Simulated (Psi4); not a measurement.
**C2H2N (SMILES [CH2]C#N): levels of theory compared**

Aim: a comparison of 3 runs (UBHLYP/cc-pVTZ, UM06-L/cc-pVTZ, UPBE0/cc-pVTZ) of C2H2N. 

The calculation is run with Psi4 1.11.

1 further run of the same task is left out (set aside as unsound or not needed).

## (1) The system as given

The species is C2H2N (5 atoms), meant as a doublet with charge 0. As SMILES, `[CH2]C#N`. One bond was lengthened or shortened from a relaxed shape.

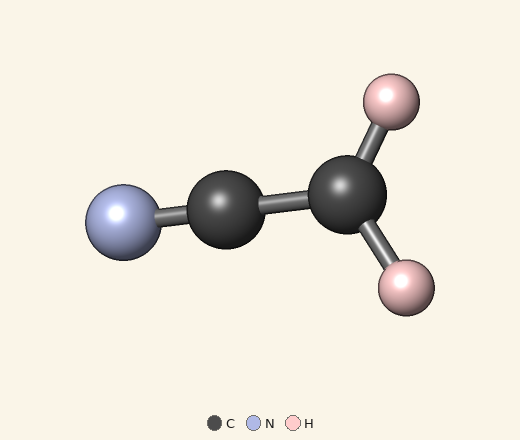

Viewed from a chosen angle; carbon dark grey, nitrogen light blue, hydrogen pink.

## (2) Energy and gradient at UBHLYP/cc-pVTZ (run 1)

job.inp

```
memory 1600 mb

molecule m {
  0 2
  C     -0.175953     0.397351    -0.234591
  C      0.586047    -0.468649     0.515909
  N      1.230947    -1.201549     1.151109
  H     -1.157100    -0.027100    -0.869600
  H      0.077747     1.447651    -0.272791
  symmetry c1
}

set {
  basis cc-pVTZ
  reference uks
  puream true
  e_convergence 1e-09
  d_convergence 1e-08
  scf_type pk
  dft_radial_points 99
  dft_spherical_points 590
  maxiter 200
}

energy_value, wavefunction = gradient("bhhlyp", return_wfn=True)
oeprop(wavefunction, "WIBERG_LOWDIN_INDICES", "DIPOLE", "QUADRUPOLE", title="BHHLYP")
```

Launch:

```
$ psi4 job.inp job.out -n 1
```

job.out:

```text
[...]
  Running in c1 symmetry.
[...]
  Nuclear repulsion =   52.571050547011218
[...]
  Multiplicity = 2
[...]
  Nalpha       = 11
  Nbeta        = 10
[...]
    Number of basis functions: 118
[...]
   @UKS iter   1:  -131.92333460336738   -7.43571e-01   4.19290e-03 ADIIS/DIIS
[...]
   @UKS iter  17:  -132.04791058568466   -1.98952e-12   2.75591e-09 DIIS
[...]
   @S^2 Observed:                7.913006175E-01
[...]
  @UKS Final Energy:  -132.04791058568466
   => Energetics <=
    Nuclear Repulsion Energy =             52.5710505470112182
    One-Electron Energy =                -281.0868784727418301
    Two-Electron Energy =                 105.9725331562513588
    DFT Exchange-Correlation Energy =      -9.5046158162054191
    Empirical Dispersion Energy =           0.0000000000000000
    VV10 Nonlocal Energy =                  0.0000000000000000
    Total Energy =                       -132.0479105856846616
[...]
  -Total Gradient:
     Atom            X                  Y                   Z
    ------   -----------------  -----------------  -----------------
       1        0.054278645063     0.021763669965     0.035499406138
       2       -0.009262727438     0.014017320157    -0.009877284906
       3        0.014021600405    -0.016128393137     0.013853799323
       4       -0.062549506630    -0.026590749438    -0.040583254041
       5        0.003511988140     0.006937822665     0.001107404464
[...]
```

Run time: 82 s. Hardware: 1 thread of Intel Xeon Platinum 8259CL at 2.50GHz (Skylake/Cascade Lake), shared host; peak memory 0.72 GiB.

## (3) Energy and forces at UM06-L/cc-pVTZ (run 2)

job.inp

```
memory 1600 MB

molecule {
  0 2
  C     -0.175953     0.397351    -0.234591
  C      0.586047    -0.468649     0.515909
  N      1.230947    -1.201549     1.151109
  H     -1.157100    -0.027100    -0.869600
  H      0.077747     1.447651    -0.272791
  symmetry c1
  no_reorient
  no_com
}

set basis cc-pVTZ
set reference uks
set puream true
set e_convergence 1e-09
set d_convergence 1e-08
set scf_type pk
set dft_radial_points 99
set dft_spherical_points 590
set maxiter 200

energy_value, wavefunction = gradient("m06-l", return_wfn=True)
oeprop(wavefunction, "WIBERG_LOWDIN_INDICES", "QUADRUPOLE", "LOWDIN_CHARGES", title="M06-L")
print_variables()
```

Launch:

```
$ psi4 job.inp job.out -n 1
```

job.out:

```text
[...]
  Running in c1 symmetry.
[...]
  Nuclear repulsion =   52.571050547011218
[...]
  Multiplicity = 2
[...]
  Nalpha       = 11
  Nbeta        = 10
[...]
    Number of basis functions: 118
[...]
   @UKS iter   1:  -131.90673991023607   -4.72109e-01   5.31198e-03 DIIS/ADIIS
[...]
   @UKS iter  14:  -132.10767585049896   -1.00329e-11   9.14991e-09 DIIS
[...]
   @S^2 Observed:                7.665217619E-01
[...]
  @UKS Final Energy:  -132.10767585049896
   => Energetics <=
    Nuclear Repulsion Energy =             52.5710505470112182
    One-Electron Energy =                -281.2399225646092873
    Two-Electron Energy =                 114.9269616919732186
    DFT Exchange-Correlation Energy =     -18.3657655248741172
    Empirical Dispersion Energy =           0.0000000000000000
    VV10 Nonlocal Energy =                  0.0000000000000000
    Total Energy =                       -132.1076758504989641
[...]
  -Total Gradient:
     Atom            X                  Y                   Z
    ------   -----------------  -----------------  -----------------
       1        0.050312647487     0.025077575688     0.031850381539
       2        0.010134815421    -0.007919077065     0.009205261361
       3       -0.006147273699     0.006692477556    -0.005990168059
       4       -0.057202897285    -0.025147301016    -0.036935802221
       5        0.002900407015     0.001279740492     0.001872145103
[...]
```

It took 2.5 min on 1 thread of Intel Xeon Platinum 8259CL at 2.50GHz (Skylake/Cascade Lake), shared host; peak memory 0.73 GiB.

## (4) The energy at UPBE0/cc-pVTZ (run 3)

c2h2n.xyz

```xyz
5
C2H2N
C     -0.175953     0.397351    -0.234591
C      0.586047    -0.468649     0.515909
N      1.230947    -1.201549     1.151109
H     -1.157100    -0.027100    -0.869600
H      0.077747     1.447651    -0.272791
```

c2h2n.py

```python
import psi4

psi4.set_memory(1600000000)
psi4.set_num_threads(1)
psi4.core.set_output_file('run.log', False)

with open('c2h2n.xyz') as f:
    atoms = ''.join(f.readlines()[2:])
mol = psi4.geometry('0 2\n' + atoms + 'symmetry c1\nno_reorient\nno_com')

psi4.set_options({
    'basis': 'cc-pVTZ',
    'reference': 'uks',
    'puream': True,
    'e_convergence': 1e-09,
    'd_convergence': 1e-08,
    'scf_type': 'pk',
    'dft_radial_points': 99,
    'dft_spherical_points': 590,
    'maxiter': 200,
})

energy_value, wavefunction = psi4.energy("pbe0", return_wfn=True)
print(f'pbe0 energy: {energy_value:.10f} Eh')
```

Launch:

```
$ python c2h2n.py
```

run.log:

```text
[...]
  Running in c1 symmetry.
[...]
  Nuclear repulsion =   52.571050547011218
[...]
  Multiplicity = 2
[...]
  Nalpha       = 11
  Nbeta        = 10
[...]
    Number of basis functions: 118
[...]
   @UKS iter   1:  -131.80406363001623   -5.68511e-01   4.85068e-03 ADIIS/DIIS
[...]
   @UKS iter  15:  -131.96580847624321   -2.04636e-12   2.27234e-09 DIIS
[...]
   @S^2 Observed:                7.730731362E-01
[...]
  @UKS Final Energy:  -131.96580847624321
   => Energetics <=
    Nuclear Repulsion Energy =             52.5710505470112182
    One-Electron Energy =                -281.1394451589615073
    Two-Electron Energy =                 110.4082078041622310
    DFT Exchange-Correlation Energy =     -13.8056216684551654
    Empirical Dispersion Energy =           0.0000000000000000
    VV10 Nonlocal Energy =                  0.0000000000000000
    Total Energy =                       -131.9658084762432111
[...]
 Multipole Moments:
 ------------------------------------------------------------------------------------
     Multipole            Electronic (a.u.)      Nuclear  (a.u.)        Total (a.u.)
 ------------------------------------------------------------------------------------
 L = 1.  Multiply by 2.5417464519 to convert [e a0] to [Debye]
 Dipole X            :        -19.6543333           18.8931794           -0.7611538
 Dipole Y            :         14.8663273          -14.0181396            0.8481878
 Dipole Z            :        -17.0038969           16.2578430           -0.7460539
 Magnitude           :                                                    1.3621211
[...]
```

Standard output:

```text
pbe0 energy: -131.9658084762 Eh
```

Run time: 56 s. Hardware: 1 thread of Intel Xeon Platinum 8259CL at 2.50GHz (Skylake/Cascade Lake), shared host; peak memory 0.72 GiB.

## (5) All runs side by side

```
run           level      task  energy (Eh)  dipole moment (D)  HOMO energy (eV)  LUMO energy (eV)  wall time
  1  UBHLYP/cc-pVTZ  gradient  -132.047911               3.55             -8.96             -2.18       82 s
  2  UM06-L/cc-pVTZ  gradient  -132.107676               3.47             -6.56             -4.14    2.5 min
  3   UPBE0/cc-pVTZ    energy  -131.965808               3.46             -7.73             -3.39       56 s
```

## (6) Outcome

```
                                 quantity          value
                      run 3: total energy  -131.96581 Eh
                     run 3: dipole moment         3.46 D
run 3: HOMO energy (highest over α and β)       -7.73 eV
 run 3: LUMO energy (lowest over α and β)       -3.39 eV
                              run 3: ⟨S²⟩          0.773
```

What this shows: The dipole moment (its size) runs from 3.46 D (UPBE0/cc-pVTZ) to 3.55 D (UBHLYP/cc-pVTZ). Totals of different functionals can't be ranked against each other. All runs together took 4.8 min, the longest 2.5 min.
